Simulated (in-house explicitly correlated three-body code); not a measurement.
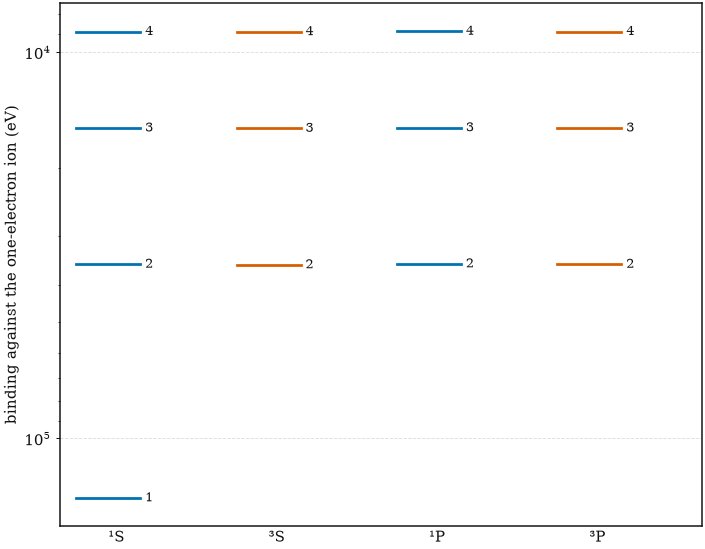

Two electrons around a point charge Z = 103 (Lr¹⁰¹⁺). Computed variationally in 260 exponentially correlated functions with an in-house code, non-relativistic, converged to about 10⁻⁸ of the energy. The plot shows the bound S and P states that converged, by term and principal number n, on a logarithmic scale of binding.

Describe the level scheme.

The ground state is bound by 142.6 keV. The n = 2 states drawn run, from the deepest, 2 ³S (35.56 keV), 2 ³P (35.46 keV), 2 ¹S (35.44 keV), 2 ¹P (35.36 keV). Exchange puts 2 ³S below 2 ¹S by 121.2 eV and 2 ³P below 2 ¹P by 93.4 eV. Quantum defects n − (Z − 1)/√(2 E(binding)): 2 ³S 0.005, 2 ³P 0.002, 2 ¹S 0.001, 2 ¹P −0.001.

Cost: the calculation behind this needed 34 s on one thread of Arm Neoverse V2. The host was shared with other jobs.
